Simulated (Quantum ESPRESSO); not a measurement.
# Strain and the band edges of ZnH2 (invented, CdI2 type)

Wanted: volume and shear deformation potentials of ZnH2 (invented, CdI2 type), with elastic constants from the same runs. The cell was relaxed beforehand at this level; its volume lies 35.0 % under that of the starting entry.

Method: DFT PBEsol, scalar-relativistic, plane waves, GBRV ultrasoft pseudopotentials, in Quantum ESPRESSO 7.5.

## (1) Set-up

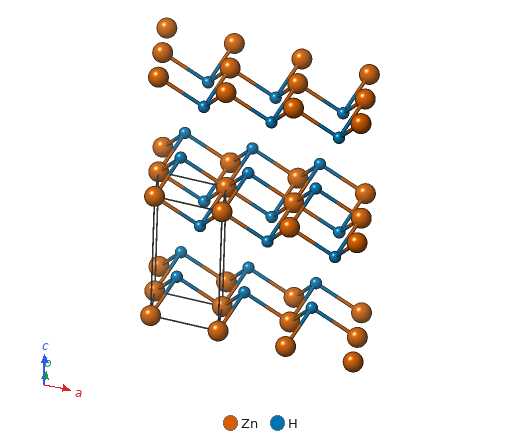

The cell as given, slightly off an axis (zinc orange, hydrogen blue). 3×2×2 cells are drawn. Bonds to atoms that aren't drawn are left out. Some periodic images of atoms are drawn too.

## (2) Ground state

The self-consistent density of the unstrained cell, on which its band runs build.

scf.in

```
 &control
    calculation='scf',
    prefix='x',
    outdir='./tmp',
    pseudo_dir='./pseudo',
    tprnfor=.true.,
    tstress=.true.,
 /
 &system
    ibrav=0,
    nat=3,
    ntyp=2,
    ecutwfc=45.0,
    ecutrho=270.0,
    occupations='fixed',
    nbnd=13,
 /
 &electrons
    conv_thr=1.0d-12,
    mixing_beta=0.7,
    electron_maxstep=100,
 /
ATOMIC_SPECIES
 Zn     65.3800  Zn.upf
 H       1.0080  H.upf
CELL_PARAMETERS angstrom
     2.738822204    0.000000000    0.000000000
    -1.369411102    2.371889605    0.000000000
     0.000000000    0.000000000    4.262202434
ATOMIC_POSITIONS crystal
 Zn     0.000000000   0.000000000   0.000000000
 H      0.333333333   0.666666667   0.231082425
 H      0.666666667   0.333333333   0.768917575
K_POINTS automatic
 9 9 6 0 0 0
```

Started as:

```console
> OMP_NUM_THREADS=1 mpirun -n 4 pw.x -nk 4 -in scf.in > scf.out
```

Log:

```text
Program PWSCF v.7.5

     This program is part of the open-source Quantum ESPRESSO suite
     for quantum simulation of materials; please cite
         "P. Giannozzi et al., J. Phys.:Condens. Matter 21 395502 (2009);
         "P. Giannozzi et al., J. Phys.:Condens. Matter 29 465901 (2017);
         "P. Giannozzi et al., J. Chem. Phys. 152 154105 (2020);
     in publications or presentations arising from this work. More details at

     Message from routine setup:
[...]
Total force =     0.000029     Total SCF correction =     0.000000

     Computing stress (Cartesian axis) and pressure

          total   stress  (Ry/bohr**3)                   (kbar)     P=       -3.56
  -0.00002525   0.00000000  -0.00000000           -3.71        0.00       -0.00
   0.00000000  -0.00002525  -0.00000000            0.00       -3.71       -0.00
  -0.00000000  -0.00000000  -0.00002220           -0.00       -0.00       -3.27

     Writing all to output data dir ./tmp/x.save/ :
     XML data file, charge density, pseudopotentials, collected wavefunctions

   JOB DONE.
[key lines of the parts left out:]
!    total energy              =    -463.48188970 Ry
convergence has been achieved in  11 iterations
```

The job ended after 4.8 s (4 MPI ranks of Arm Neoverse V1, shared host; peak memory 0.08 GiB; 19 s of CPU time).

Numbers from this step:

```
free energy                  : -6305.9924 eV
energy per atom              : -2101.9975 eV
volume per atom              : 9.229 Å³
pressure                     : -0.3563 GPa
gap on the ground-state mesh : 1.725 eV
```

At this level the gap is 1.72 eV on the k-mesh of the self-consistent run, which can miss the band edges.

## (3) Effective masses

The curvature is taken from levels at small steps around each extremum, in 13 directions and at two step lengths.

bands.in

```
 &control
  verbosity = 'high'
    calculation='bands',
    prefix='x',
    outdir='./tmp',
    pseudo_dir='./pseudo',
 /
 &system
  nbnd = 20
    ibrav=0,
    nat=3,
    ntyp=2,
    ecutwfc=45.0,
    ecutrho=270.0,
    occupations='fixed',
 /
 &electrons
  diago_full_acc = .true.
  diago_thr_init = 1.0d-9
    conv_thr=1.0d-12,
    mixing_beta=0.7,
    electron_maxstep=100,
 /
ATOMIC_SPECIES
 Zn     65.3800  Zn.upf
 H       1.0080  H.upf
CELL_PARAMETERS angstrom
     2.738822204    0.000000000    0.000000000
    -1.369411102    2.371889605    0.000000000
     0.000000000    0.000000000    4.262202434
ATOMIC_POSITIONS crystal
 Zn     0.000000000   0.000000000   0.000000000
 H      0.333333333   0.666666667   0.231082425
 H      0.666666667   0.333333333   0.768917575
K_POINTS crystal
 159
   0.333333333  0.333333333  0.000000000 1
   0.350769217  0.324615392  0.000000000 1
   0.333333333  0.348433252  0.000000000 1
   0.333333333  0.333333333  0.027134023 1
   0.345662365  0.337846072  0.000000000 1
   0.345662365  0.316491563  0.000000000 1
   0.345662365  0.327168818  0.019186652 1
   0.345662365  0.327168818 -0.019186652 1
      [... 151 more points cut here ...]
```

Started as:

```console
> OMP_NUM_THREADS=1 mpirun -n 4 pw.x -nk 4 -in bands.in > bands.out
```

Log:

```text
[banner, memory and clock lines left out]
Program PWSCF v.7.5

     Atomic positions and unit cell read from directory:
     ./tmp/x.save/

     Message from routine setup:
     using ibrav=0 with symmetry is DISCOURAGED, use correct ibrav instead

     G-vector sticks info

     bravais-lattice index     =            0
     lattice parameter (alat)  =       5.1756  a.u.
     unit-cell volume          =     186.8482 (a.u.)^3
     number of atoms/cell      =            3
     number of atomic types    =            2
     number of electrons       =        22.00
[...]
18.0595  19.9364  31.7781  32.4258

          k = 0.3333 0.5948 0.0000 (   954 PWs)   bands (ev):

[...]
18.0365  19.9408  31.7257  32.4881

          k = 0.3333 0.5774 0.0174 (   954 PWs)   bands (ev):

[...]
17.8799  19.9354  32.1675  32.1675

     [... levels at further points cut ...]
          k = 0.2549 0.3865-0.0201 (   952 PWs)   bands (ev):

  -119.3538 -73.6869 -73.6827 -73.6785  -1.6190  -1.3241  -0.9165  -0.6049
    -0.4435   0.8430   5.8011   9.9214  11.4923  13.2429  16.3928  17.8547
    21.2110  22.8329  27.3264  30.5824

     XML data file, pseudopotentials, collected wavefunctions
```

Elapsed: 5 s, on 4 MPI ranks; peak memory 0.08 GiB.

This step gave:

```
gap                             : 1.686 eV
least direct gap at the extrema : 3.163 eV
```

Principal masses from central differences at 0.008 and 0.03 1/Å; none where several bands meet, where no mass tensor could be fitted or where the gap at the point is too small for a parabola; 0.04 and 0.08 1/Å away from Γ, extrapolated to zero step, since the plane-wave count jumps with k. Band extrema:

```csv
band,point,k1,k2,k3,valleys in the zone,degeneracy,E - E_VBM (eV),direct gap there (eV),m1 (m_e),m2 (m_e),m3 (m_e),DOS mass of one valley (m_e),conductivity mass (m_e),non-parabolicity (1/eV)
conduction,K,0.3333,0.3333,0,2,1,1.686,3.374,0.214,0.214,1.54,0.414,0.301,-
conduction,"(0,0.44,-0.42)",0,0.4405,-0.418,6,1,2.258,3.163,0.132,0.758,1.11,0.481,0.306,-
valence,Γ-K 0.70,0.2348,0.2348,0,6,1,0,3.985,0.32,0.569,1.14,0.593,0.521,-
```

The refined gap is 1.686 eV, 39 meV under the value on the ground-state mesh, which misses an extremum.

## (4) Ground state of the strained cell: uniform, +1 %

Uniform scaling of the cell gives the volume potentials and the stiffness against it.

The cell differs from the one that the last finished run ended in (a 2.739 → 2.766 Å, b 2.739 → 2.766 Å, c 4.262 → 4.305 Å).

relax.in

```
 &control
    calculation='relax',
    prefix='x',
    outdir='./tmp',
    pseudo_dir='./pseudo',
    tprnfor=.true.,
    tstress=.true.,
    forc_conv_thr=1.5d-04,
    etot_conv_thr=1.0d-06,
    nstep=40,
 /
 &system
    ibrav=0,
    nat=3,
    ntyp=2,
    ecutwfc=45.0,
    ecutrho=270.0,
    occupations='fixed',
    nbnd=13,
 /
 &electrons
    conv_thr=1.0d-10,
    mixing_beta=0.7,
    electron_maxstep=100,
 /
 &ions
 /
ATOMIC_SPECIES
 Zn     65.3800  Zn.upf
 H       1.0080  H.upf
CELL_PARAMETERS angstrom
     2.766210426    0.000000000    0.000000000
    -1.383105213    2.395608501    0.000000000
     0.000000000    0.000000000    4.304824458
ATOMIC_POSITIONS crystal
 Zn     0.000000000   0.000000000   0.000000000
 H      0.333333333   0.666666667   0.231082425
 H      0.666666667   0.333333333   0.768917575
K_POINTS automatic
 9 9 4 0 0 0
```

Started as:

```console
> OMP_NUM_THREADS=1 mpirun -n 4 pw.x -nk 4 -in relax.in > relax.out
```

Log:

```text
[banner, memory and clock lines left out]
Program PWSCF v.7.5

     Message from routine setup:
     using ibrav=0 with symmetry is DISCOURAGED, use correct ibrav instead

     G-vector sticks info

     bravais-lattice index     =            0
     lattice parameter (alat)  =       5.2274  a.u.
     unit-cell volume          =     192.5099 (a.u.)^3
     number of atoms/cell      =            3
     number of atomic types    =            2
     number of electrons       =        22.00
[...]
bfgs converged in   7 scf cycles and   6 bfgs steps
     (criteria: energy <  1.0E-06 Ry, force <  1.5E-04 Ry/Bohr)

     End of BFGS Geometry Optimization

     Final energy             =    -463.4816591675 Ry

     File ./tmp/x.bfgs deleted, as requested
Begin final coordinates

ATOMIC_POSITIONS (crystal)
[...]
H                0.3333333330        0.6666666670        0.2258252213
H                0.6666666670        0.3333333330        0.7741747787
End final coordinates

     XML data file, charge density, pseudopotentials, collected wavefunctions
[key lines of the parts left out:]
!    total energy              =    -463.48165917 Ry
convergence has been achieved in   7 iterations
```

Wall time 14 s (4 MPI ranks); peak memory 0.15 GiB.

Step by step:

```csv
step,energy less that of the first step (eV),largest force (eV/Å)
1,0.0000,0.1050
2,-0.0004,0.0951
3,-0.0009,0.0841
4,-0.0014,0.0677
5,-0.0020,0.0428
6,-0.0024,0.0054
7,-0.0024,0.0000
```

The atoms that moved most (Å):

```csv
atom,dx,dy,dz,length
H3,0.000,0.000,0.023,0.023
H2,0.000,0.000,-0.023,0.023
```

Final coordinates:

```
CELL_PARAMETERS angstrom
2.76621 0.00000 0.00000
-1.38311 2.39561 0.00000
0.00000 0.00000 4.30482
ATOMIC_POSITIONS crystal
Zn 0.00000 0.00000 0.00000
H 0.33333 0.66667 0.22583
H 0.66667 0.33333 0.77417
```

A gap read on the k-mesh alone can miss the band edges.

The relaxation ends 0.8 meV an atom lower, with a largest force of 2.1e-5 eV/Å.

## (5) Strained cell: uniform, +1 %

The levels at the band extrema in this cell.

bands.in

```
 &control
  verbosity = 'high'
    calculation='bands',
    prefix='x',
    outdir='./tmp',
    pseudo_dir='./pseudo',
 /
 &system
  nbnd = 17
    ibrav=0,
    nat=3,
    ntyp=2,
    ecutwfc=45.0,
    ecutrho=270.0,
    occupations='fixed',
 /
 &electrons
  diago_full_acc = .true.
  diago_thr_init = 1.0d-9
    conv_thr=1.0d-10,
    mixing_beta=0.7,
    electron_maxstep=100,
 /
 ATOMIC_SPECIES
 Zn     65.3800  Zn.upf
 H       1.0080  H.upf
CELL_PARAMETERS angstrom
     2.766210426    0.000000000    0.000000000
    -1.383105213    2.395608501    0.000000000
     0.000000000    0.000000000    4.304824458
ATOMIC_POSITIONS crystal
 Zn     0.000000000   0.000000000   0.000000000
 H      0.333333333   0.666666667   0.225825221
 H      0.666666667   0.333333333   0.774174779
K_POINTS crystal
 7
   0.333333333  0.333333333  0.000000000 1
  -0.440545954  0.440545954  0.418046812 1
   0.000000000 -0.440545954  0.418046812 1
  -0.440545954  0.000000000 -0.418046812 1
  -0.469560275  0.234780138  0.000000000 1
  -0.234780138 -0.234780138  0.000000000 1
  -0.234780138  0.469560275  0.000000000 1
```

Started as:

```console
> OMP_NUM_THREADS=1 mpirun -n 4 pw.x -nk 4 -in bands.in > bands.out
```

Log:

```text
[banner, memory and clock lines left out]
Program PWSCF v.7.5

     Atomic positions and unit cell read from directory:
     ./tmp/x.save/

     Message from routine setup:
     using ibrav=0 with symmetry is DISCOURAGED, use correct ibrav instead

     G-vector sticks info

     bravais-lattice index     =            0
     lattice parameter (alat)  =       5.2274  a.u.
     unit-cell volume          =     192.5099 (a.u.)^3
     number of atoms/cell      =            3
     number of atomic types    =            2
     number of electrons       =        22.00
[...]
k =-0.4405 0.2543 0.2686 (   980 PWs)   bands (ev):

  -119.6528 -73.9865 -73.9852 -73.9737  -2.2851  -1.4268  -0.8103  -0.7219
[...]
21.2251

          k = 0.0000-0.5087 0.2686 (   980 PWs)   bands (ev):

[...]
21.2251

          k =-0.4405-0.2543-0.2686 (   980 PWs)   bands (ev):

[...]
21.2251

     [... levels at further points cut ...]
          k =-0.2348 0.4067 0.0000 (   978 PWs)   bands (ev):

  -119.6528 -73.9852 -73.9834 -73.9764  -1.8313  -1.6290  -1.1876  -0.9115
    -0.7421   0.6366   5.4707   9.3539  10.9970  13.0196  15.9647  17.0369
    20.7614

     XML data file, pseudopotentials, collected wavefunctions
```

Elapsed: 1 s, on 4 MPI ranks; peak memory 0.15 GiB; 3.9 s of CPU time.

From the highest filled level of the list; bands 1 to 11 are filled. Levels at the listed points:

```csv
k1,k2,k3,band 9 (eV),band 10 (eV),band 11 (eV),band 12 (eV),band 13 (eV),band 14 (eV)
0.3333,0.3333,0,-6.228,-1.672,-1.672,1.623,7.529,7.529
-0.4405,0.4405,0.418,-5.946,-4.691,-0.8968,2.306,4.255,11.12
0,-0.4405,0.418,-5.946,-4.691,-0.8968,2.306,4.255,11.12
-0.4405,0,-0.418,-5.946,-4.691,-0.8968,2.306,4.255,11.12
-0.4696,0.2348,0,-6.213,-4.834,0,3.883,5.526,7.549
-0.2348,-0.2348,0,-6.213,-4.834,0,3.883,5.526,7.549
-0.2348,0.4696,0,-6.213,-4.834,0,3.883,5.526,7.549
```

## (6) Ground state of the strained cell: uniform, -1 %

The opposite sign, so that central differences cancel the even orders.

The cell differs from the one that the last finished run ended in (a 2.766 → 2.711 Å, b 2.766 → 2.711 Å, c 4.305 → 4.220 Å).

Changes to relax.in since step 4:

```diff
@@ -31,5 +31,5 @@
 CELL_PARAMETERS angstrom
-     2.766210426    0.000000000    0.000000000
-    -1.383105213    2.395608501    0.000000000
-     0.000000000    0.000000000    4.304824458
+     2.711433982    0.000000000    0.000000000
+    -1.355716991    2.348170709    0.000000000
+     0.000000000    0.000000000    4.219580410
 ATOMIC_POSITIONS crystal
```

Started as:

```console
> OMP_NUM_THREADS=1 mpirun -n 4 pw.x -nk 4 -in relax.in > relax.out
```

Log:

```text
[banner, memory and clock lines left out]
Program PWSCF v.7.5

     Message from routine setup:
     using ibrav=0 with symmetry is DISCOURAGED, use correct ibrav instead

     G-vector sticks info

     bravais-lattice index     =            0
     lattice parameter (alat)  =       5.1239  a.u.
     unit-cell volume          =     181.2986 (a.u.)^3
     number of atoms/cell      =            3
     number of atomic types    =            2
     number of electrons       =        22.00
[...]
bfgs converged in   7 scf cycles and   6 bfgs steps
     (criteria: energy <  1.0E-06 Ry, force <  1.5E-04 Ry/Bohr)

     End of BFGS Geometry Optimization

     Final energy             =    -463.4815510765 Ry

     File ./tmp/x.bfgs deleted, as requested
Begin final coordinates

ATOMIC_POSITIONS (crystal)
[...]
H                0.3333333330        0.6666666670        0.2363910411
H                0.6666666670        0.3333333330        0.7636089589
End final coordinates

     XML data file, charge density, pseudopotentials, collected wavefunctions
[key lines of the parts left out:]
!    total energy              =    -463.48155108 Ry
convergence has been achieved in   4 iterations
```

Elapsed: 13 s, on 4 MPI ranks; peak memory 0.15 GiB; 51 s of CPU time.

Relaxation path:

```csv
step,energy less that of the first step (eV),largest force (eV/Å)
1,0.0000,0.1121
2,-0.0005,0.1004
3,-0.0010,0.0876
4,-0.0016,0.0685
5,-0.0022,0.0400
6,-0.0025,0.0003
7,-0.0025,0.0000
```

The atoms that moved most (Å):

```csv
atom,dx,dy,dz,length
H3,0.000,0.000,-0.022,0.022
H2,0.000,0.000,0.022,0.022
```

Final coordinates:

```cif
data_structure
_symmetry_space_group_name_H-M 'P 1'
_symmetry_Int_Tables_number 1
_cell_length_a 2.7114
_cell_length_b 2.7114
_cell_length_c 4.2196
_cell_angle_alpha 90.000
_cell_angle_beta 90.000
_cell_angle_gamma 120.000
_cell_volume 26.87
loop_
_atom_site_label
_atom_site_type_symbol
_atom_site_fract_x
_atom_site_fract_y
_atom_site_fract_z
_atom_site_occupancy
Zn1 Zn 0.00000 0.00000 0.00000 1
H2 H 0.33333 0.66667 0.23639 1
H3 H 0.66667 0.33333 0.76361 1
```

First to last step the energy falls by 0.003 eV; the largest move, 0.022 Å, is that of H3 and 1 other atom alike.

## (7) Strained cell: uniform, -1 %

Changes to bands.in since step 5:

```diff
@@ -27,9 +27,9 @@
 CELL_PARAMETERS angstrom
-     2.766210426    0.000000000    0.000000000
-    -1.383105213    2.395608501    0.000000000
-     0.000000000    0.000000000    4.304824458
+     2.711433982    0.000000000    0.000000000
+    -1.355716991    2.348170709    0.000000000
+     0.000000000    0.000000000    4.219580410
 ATOMIC_POSITIONS crystal
  Zn     0.000000000   0.000000000   0.000000000
- H      0.333333333   0.666666667   0.225825221
- H      0.666666667   0.333333333   0.774174779
+ H      0.333333333   0.666666667   0.236391041
+ H      0.666666667   0.333333333   0.763608959
 K_POINTS crystal
```

Started as:

```console
> OMP_NUM_THREADS=1 mpirun -n 4 pw.x -nk 4 -in bands.in > bands.out
```

Log:

```text
[banner, memory and clock lines left out]
Program PWSCF v.7.5

     Atomic positions and unit cell read from directory:
     ./tmp/x.save/

     Message from routine setup:
     using ibrav=0 with symmetry is DISCOURAGED, use correct ibrav instead

     G-vector sticks info

     bravais-lattice index     =            0
     lattice parameter (alat)  =       5.1239  a.u.
     unit-cell volume          =     181.2986 (a.u.)^3
     number of atoms/cell      =            3
     number of atomic types    =            2
     number of electrons       =        22.00
[...]
k =-0.4405 0.2543 0.2686 (   916 PWs)   bands (ev):

  -119.0432 -73.3832 -73.3684 -73.3664  -1.7779  -0.8991  -0.1870  -0.0955
[...]
22.3786

          k = 0.0000-0.5087 0.2686 (   916 PWs)   bands (ev):

[...]
22.3786

          k =-0.4405-0.2543-0.2686 (   916 PWs)   bands (ev):

[...]
22.3786

     [... levels at further points cut ...]
          k =-0.2348 0.4067 0.0000 (   927 PWs)   bands (ev):

  -119.0433 -73.3792 -73.3700 -73.3686  -1.2890  -1.0911  -0.6252  -0.3069
    -0.1334   1.2623   6.2301  10.3172  11.8183  13.5819  16.9801  18.0928
    21.6930

     XML data file, pseudopotentials, collected wavefunctions
```

Run time: 1 s. Hardware: 4 MPI ranks; peak memory 0.15 GiB; 3.8 s of CPU time.

From the highest filled level of the list; bands 1 to 11 are filled. Levels at the listed points:

```csv
k1,k2,k3,band 9 (eV),band 10 (eV),band 11 (eV),band 12 (eV),band 13 (eV),band 14 (eV)
0.3333,0.3333,0,-6.366,-1.707,-1.707,1.747,7.545,7.545
-0.4405,0.4405,0.418,-6.05,-4.831,-0.9183,2.21,4.126,11.57
0,-0.4405,0.418,-6.05,-4.831,-0.9183,2.21,4.126,11.57
-0.4405,0,-0.418,-6.05,-4.831,-0.9183,2.21,4.126,11.57
-0.4696,0.2348,0,-6.364,-4.968,0,4.087,5.588,7.352
-0.2348,-0.2348,0,-6.364,-4.968,0,4.087,5.588,7.352
-0.2348,0.4696,0,-6.364,-4.968,0,4.087,5.588,7.352
```

## (8) Ground state of the strained cell: along x, +1 %

A stretch along x gives the potentials and stresses for that axis.

The cell differs from the one that the last finished run ended in (a 2.711 → 2.766 Å, b 2.711 → 2.746 Å, c 4.220 → 4.262 Å, γ 120.0 → 120.2°).

Changes to relax.in since step 6:

```diff
@@ -31,5 +31,5 @@
 CELL_PARAMETERS angstrom
-     2.711433982    0.000000000    0.000000000
-    -1.355716991    2.348170709    0.000000000
-     0.000000000    0.000000000    4.219580410
+     2.766210426    0.000000000    0.000000000
+    -1.383105213    2.371889605    0.000000000
+     0.000000000    0.000000000    4.262202434
 ATOMIC_POSITIONS crystal
```

Started as:

```console
> OMP_NUM_THREADS=1 mpirun -n 4 pw.x -nk 4 -in relax.in > relax.out
```

Log:

```text
[banner, memory and clock lines left out]
Program PWSCF v.7.5

     Message from routine setup:
     using ibrav=0 with symmetry is DISCOURAGED, use correct ibrav instead

     G-vector sticks info

     bravais-lattice index     =            0
     lattice parameter (alat)  =       5.2274  a.u.
     unit-cell volume          =     188.7167 (a.u.)^3
     number of atoms/cell      =            3
     number of atomic types    =            2
     number of electrons       =        22.00
[...]
bfgs converged in   7 scf cycles and   6 bfgs steps
     (criteria: energy <  1.0E-06 Ry, force <  1.5E-04 Ry/Bohr)

     End of BFGS Geometry Optimization

     Final energy             =    -463.4817912633 Ry

     File ./tmp/x.bfgs deleted, as requested
Begin final coordinates

ATOMIC_POSITIONS (crystal)
[...]
H                0.3329432763        0.6658865536        0.2295227386
H                0.6670567237        0.3341134464        0.7704772614
End final coordinates

     XML data file, charge density, pseudopotentials, collected wavefunctions
[key lines of the parts left out:]
!    total energy              =    -463.48179126 Ry
convergence has been achieved in   5 iterations
```

It took 24 s on 4 MPI ranks; peak memory 0.15 GiB; 96 s of CPU time.

Relaxation path:

```csv
step,energy less that of the first step (eV),largest force (eV/Å)
1,0.0000,0.0324
2,0.0000,0.0293
3,-0.0001,0.0258
4,-0.0001,0.0207
5,-0.0002,0.0129
6,-0.0002,0.0017
7,-0.0002,0.0010
```

Final coordinates:

```xyz
3
Lattice="2.7662 0.0000 0.0000 -1.3831 2.3719 0.0000 0.0000 0.0000 4.2622" Properties=species:S:1:pos:R:3 pbc="T T T"
Zn    0.0000    0.0000    0.0000
H     0.0000    1.5794    0.9783
H     1.3831    0.7925    3.2839
```

First to last step the energy falls by 0.000 eV; the largest move, 0.007 Å, is that of H3 and 1 other atom alike.

[end of part 1 of 2]

[Launcher and loader lines and one remark on files are left out of these logs.]

[Logs are printed without paths, hosts, clocks, repeated set-up lines and the standing remarks that a program may print on its own settings, such as how far it seeks lower states.]

[Hosts, paths, dates, database ids (printed as entryN), source tags and the programs' standing remarks are cut or masked in the printed files.]
